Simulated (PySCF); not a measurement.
## NMR shielding calculation of C5H10S

- system: C5H10S
- method: GIAO PBE0/def2-SVP NMR shielding, non-relativistic, gas phase (PySCF 2.14.0)

The geometry comes from this level: GFN2-xTB. It belongs to a series of runs on one base structure; here: PBE0/def2-SVP; grid level 3. Figures and captions count atoms from 1; the log counts them from 0 in places.

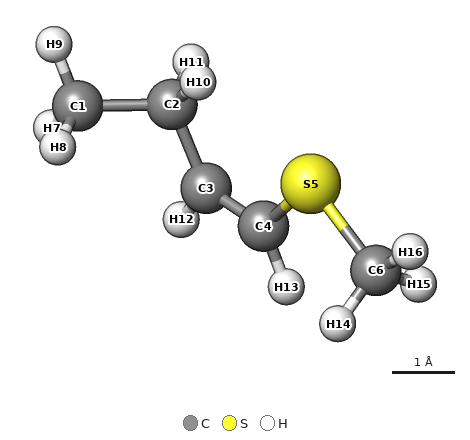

*The input geometry (ball-and-stick view, seen at a tilt; atoms are numbered from 1 in the order of the input).*

Bond lengths as drawn: C–C 1.33 to 1.53 Å, C–H 1.08 to 1.09 Å and C–S 1.76 to 1.82 Å.

**Input file**
```
{"job": {"kind": "nmr", "xc": "PBE0", "basis": "def2-SVP", "pop": false, "grid": 3}, "charge": 0, "multiplicity": 1}
C     -2.688269     0.100329     0.744952
C     -1.560942     0.367198    -0.250533
C     -0.561648    -0.742693    -0.254464
C      0.743821    -0.591229    -0.083003
S      1.543715     0.959260     0.163409
C      3.249137     0.374569     0.393572
H     -3.203503    -0.826235     0.499770
H     -2.289015     0.015514     1.752962
H     -3.410648     0.912729     0.726709
H     -1.055870     1.302920    -0.002323
H     -1.986675     0.468643    -1.253773
H     -0.954578    -1.739945    -0.403295
H      1.426931    -1.425765    -0.094488
H      3.301670    -0.265549     1.269833
H      3.574949    -0.157372    -0.496068
H      3.863325     1.256569     0.542813
```

The first line tells a small driver script what to run in PySCF; the rest is the geometry in Å.

Machine: 1 CPU thread, shared host.

Command:
```bash
OMP_NUM_THREADS=1 python <driver script> task.json out
```

**What the program printed**
```
coarse grid: 13256 points
cycle   1  E = -593.9710283637  dE =  4.572e-01  |g| = 3.385e-01  |ddm| = 3.963e+00
cycle   2  E = -593.9671870234  dE =  3.841e-03  |g| = 3.704e-01  |ddm| = 8.253e-01
cycle   3  E = -594.0036999607  dE = -3.651e-02  |g| = 7.491e-02  |ddm| = 4.576e-01
cycle   4  E = -594.0050545681  dE = -1.355e-03  |g| = 2.919e-02  |ddm| = 1.164e-01
cycle   5  E = -594.0052639198  dE = -2.094e-04  |g| = 7.018e-03  |ddm| = 3.245e-02
cycle   6  E = -594.0052769233  dE = -1.300e-05  |g| = 1.692e-03  |ddm| = 1.186e-02
cycle   7  E = -594.0052776800  dE = -7.567e-07  |g| = 4.515e-04  |ddm| = 2.534e-03
final grid: 187552 points
cycle   8  E = -594.0710204933  dE = -2.532e-05  |g| = 9.062e-03  |ddm| = 3.517e-02
cycle   9  E = -594.0710098188  dE =  1.067e-05  |g| = 1.094e-02  |ddm| = 2.071e-02
cycle  10  E = -594.0710424712  dE = -3.265e-05  |g| = 9.474e-04  |ddm| = 1.251e-02
cycle  11  E = -594.0710427109  dE = -2.397e-07  |g| = 2.380e-04  |ddm| = 1.311e-03
cycle  12  E = -594.0710427246  dE = -1.375e-08  |g| = 7.068e-05  |ddm| = 3.519e-04
cycle  13  E = -594.0710427260  dE = -1.316e-09  |g| = 2.003e-05  |ddm| = 1.130e-04
cycle  14  E = -594.0710427260  dE = -9.697e-11  |g| = 4.336e-06  |ddm| = 2.388e-05
```

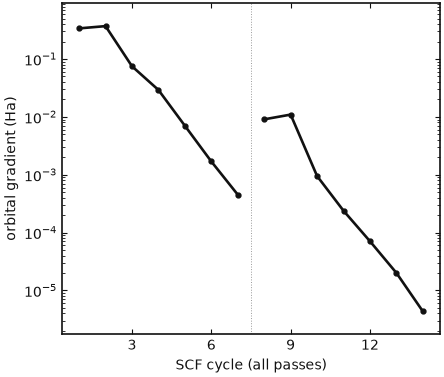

*Convergence of the self-consistent field: orbital gradient against the SCF cycle. The dotted line marks the change from a coarse to the final integration grid.*

The first 7 cycles use a coarse grid, the final grid takes over at cycle 8, and the field converges after 14 cycles in all.

```
converged SCF energy = -594.0710427260

GIAO shielding tensors (ppm)
atom      isotropic    diamagn.    paramagn.     s11        s22        s33       span
  0 C      181.005     243.649     -62.644    171.127    176.822    195.066     23.939
  1 C      170.803     247.764     -76.962    160.646    172.898    178.863     18.217
  2 C       71.820     253.172    -181.352    -27.485     79.966    162.979    190.465
  3 C       66.666     257.899    -191.233    -20.307     86.504    133.803    154.110
  4 S      579.285    1058.067    -478.783    443.029    537.826    756.999    313.970
  5 C      176.596     246.495     -69.899    157.910    174.211    197.666     39.756
  6 H       30.949      28.883       2.065     26.994     28.900     36.951      9.957
  7 H       30.996      30.233       0.762     26.706     29.993     36.288      9.582
  8 H       30.787      27.524       3.263     26.427     28.103     37.831     11.404
  9 H       29.654      33.908      -4.253     23.916     30.278     34.768     10.852
 10 H       29.858      30.159      -0.301     25.120     28.561     35.893     10.773
 11 H       26.348      33.399      -7.051     24.069     25.854     29.121      5.052
 12 H       26.374      34.461      -8.087     23.037     25.820     30.264      7.227
 13 H       29.673      29.776      -0.103     24.317     27.870     36.832     12.516
 14 H       29.689      29.557       0.132     24.426     27.770     36.872     12.446
 15 H       30.124      28.773       1.351     25.210     27.210     37.950     12.740
```

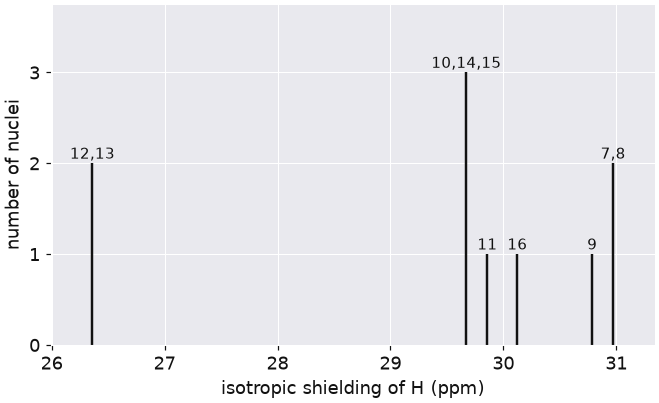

*Isotropic shieldings of the hydrogen nuclei in this fixed geometry, labelled by atom number; shielding grows to the right, so chemical shift grows to the left.*

The least shielded is H12 (26.3 ppm), the most shielded H8 (31.0 ppm).

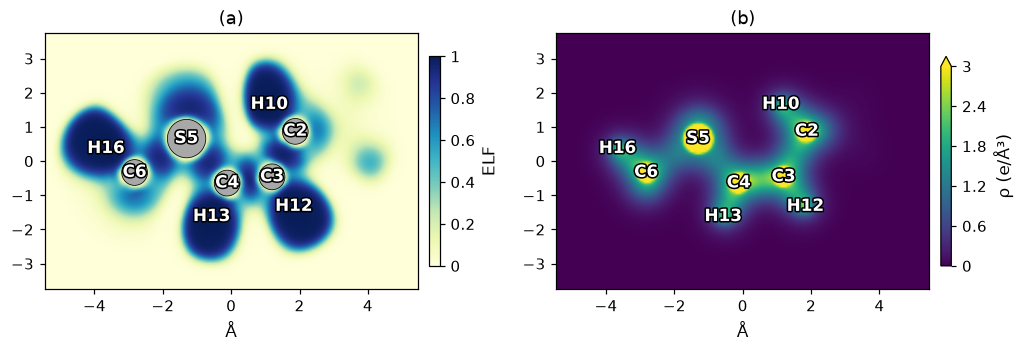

*(a) ELF; (b) total electron density on the plane of atoms C3, C4 and S5. Grey discs, where drawn, cover atomic cores.*

Atoms in the plane: C, S and H. C–C (1.33 Å): ρ is about 2.3 e/Å³ halfway; the ELF peaks at about 0.95 between the atoms; a multiple bond by its length, whose ELF region spreads away from the axis. C–S (1.82 Å): ρ at the midpoint is about 1.2 e/Å³; the ELF peaks at about 0.95 between the atoms, which marks a shared electron pair.

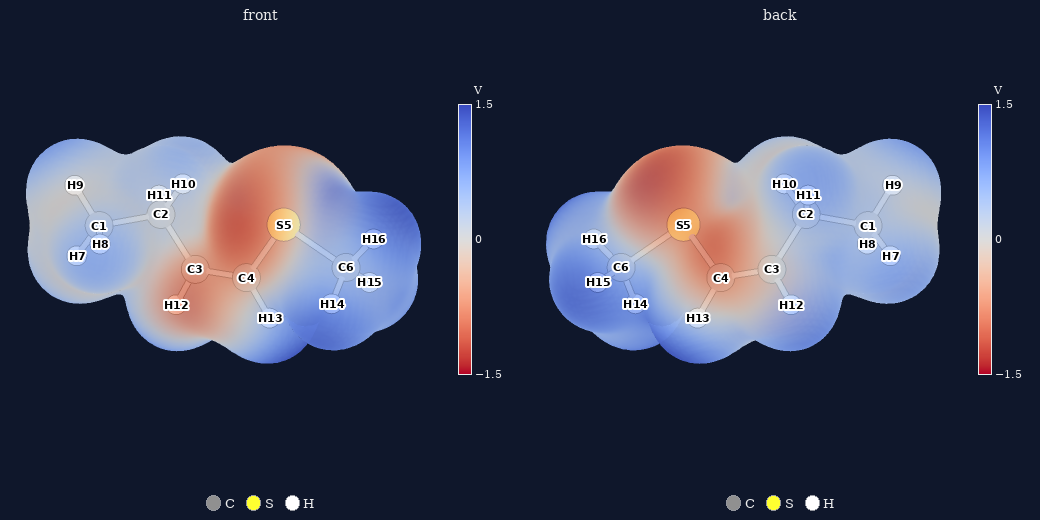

*The molecular electrostatic potential painted on the density surface at 0.004 e/bohr³, seen at a tilt and from behind; red is negative and blue positive.*

A positive charge is drawn to the negative regions and a negative charge to the positive ones. Its dipole moment is 1.22 D.

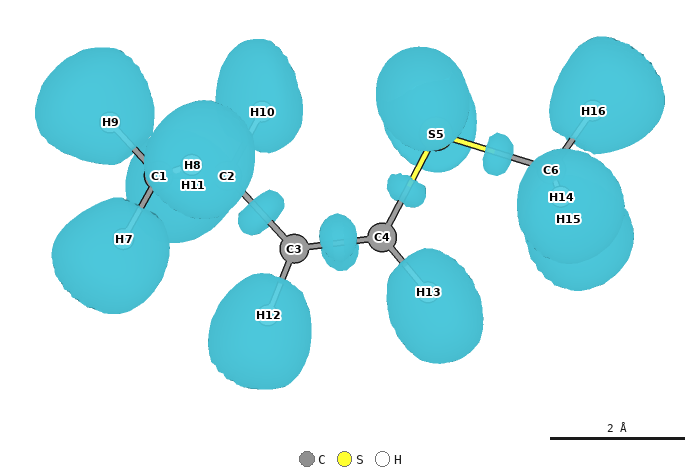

*Isosurface of the ELF at 0.85 (cyan), seen face on. Core shells and regions of very low density are left out.*

Profiles from the grid: C–C (1.33 Å): the ELF peaks at about 0.95 between the atoms; a double or triple bond. C–S (1.76 Å): the ELF peaks at about 0.95 between the atoms (localised, shared-pair bonding).

**Summary**

| quantity | value |
| --- | --- |
| outcome | converged |
| total energy | −594.071043 hartree |
| HOMO | −5.79 eV |
| LUMO | 0.63 eV |
| dipole moment | 1.22 D |
| isotropic shielding, C | 66.7 to 181.0 ppm |
| isotropic shielding, S | 579.3 ppm |
| isotropic shielding, H | 26.3 to 31.0 ppm |
| wall time | 20 s |
| peak memory | 0.68 GiB |

Settings chosen away from the usual ones: PBE0/def2-SVP; grid level 3.

Hardware used: one thread of Arm Neoverse V1. The machine was shared with other jobs.
